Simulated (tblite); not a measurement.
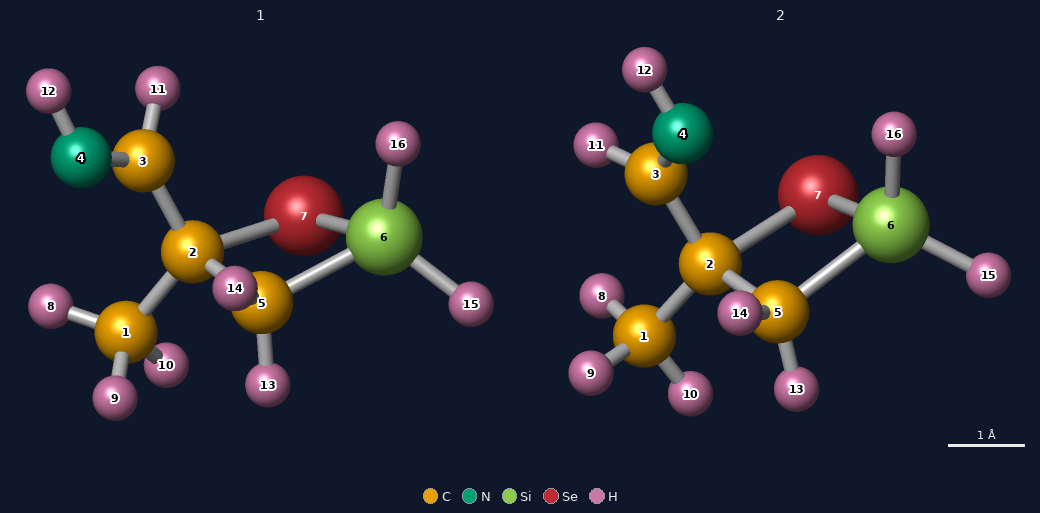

Two geometries of C₄H₉NSeSi, drawn at one scale. One is the start of a relaxation, the other its converged end. The picture is a ball-and-stick view, seen from a free direction.

Theory: GFN2-xTB geometry optimisation, gas phase (tblite). 

**Which one is relaxed?**

Structure 2 is the relaxed one. After 128 geometry steps the energy has fallen by 88.8 kJ/mol. The atom that moves furthest after the best rigid fit is H11 (1.32 Å). Largest moves by element: H 1.32 Å, N 1.13 Å, Se 0.29 Å, Si 0.27 Å, C 0.20 Å. Near-neighbour distances that change, for instance: C2–Se7 1.953 → 2.063 Å, Si6–Se7 2.267 → 2.317 Å, C5–Si6 1.853 → 1.898 Å, C1–H10 1.121 → 1.088 Å. Among the angles between lasting bonds that change: C3–C2–Se7 110.6° → 100.2°, N4–C3–H11 116.3° → 125.1°, Si6–C5–H14 108.6° → 117.3°. Among other motions, torsion angles change about C2–C3 by about 75°, C1–C2 by about 40°. The run took 0.85 s on 1 thread of Arm Neoverse V2, with other jobs on the host.
